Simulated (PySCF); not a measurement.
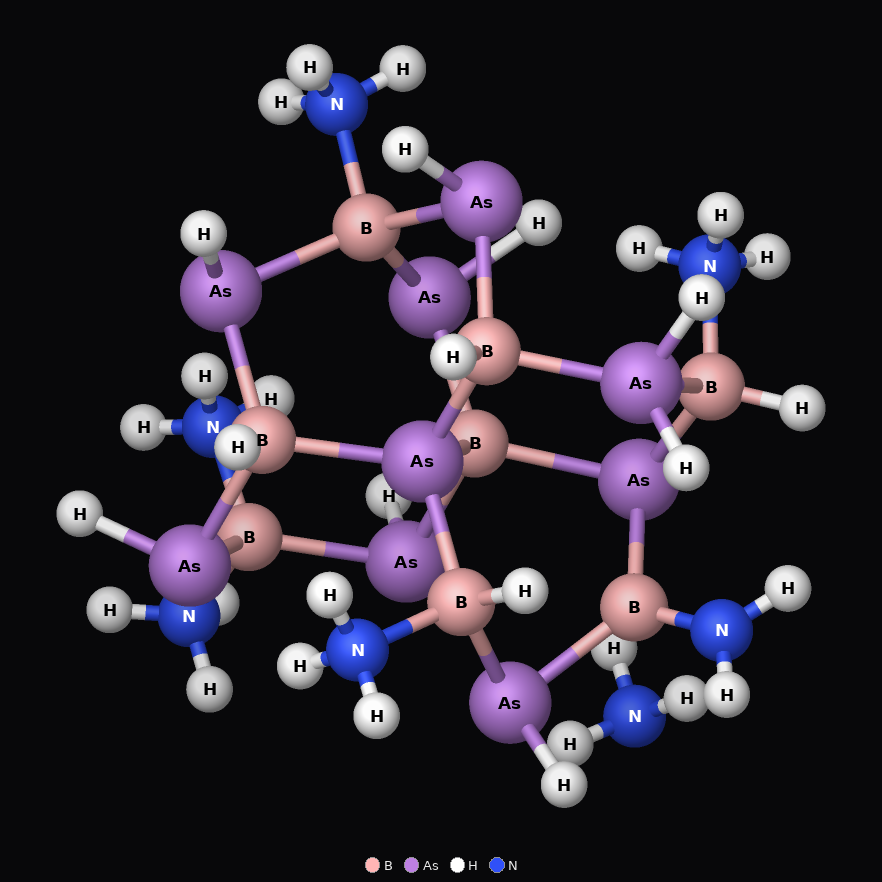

The geometry was computed by an optimisation with GFN2-xTB. No frequency run is at hand to confirm it as a minimum. Properties computed with PBE/def2-SVP, gas phase (PySCF 2.14.0). Excitations: vertical, linear response.

### What is the mean static polarisability?

460.2 bohr³.

### Give the HOMO energy (Kohn–Sham orbital) at this level.

−3.54 eV.

### Give the lowest vertical singlet excitation at this level.

2.47 eV.

### What is the brightest of the 6 lowest singlets?

2.83 eV.

The geometry is semi-empirical. Around As, B such bond lengths and angles can be off by a tenth of an ångström or more and by several degrees, and values that hang on the shape move with them.

Run time: the TDDFT PBE/def2-SVP run behind this (56 atoms in its input) took 45 s of wall time on 4 threads of AMD EPYC 9R45, with a peak memory of 2.9 GiB. The host was shared with other jobs, which can slow a run.
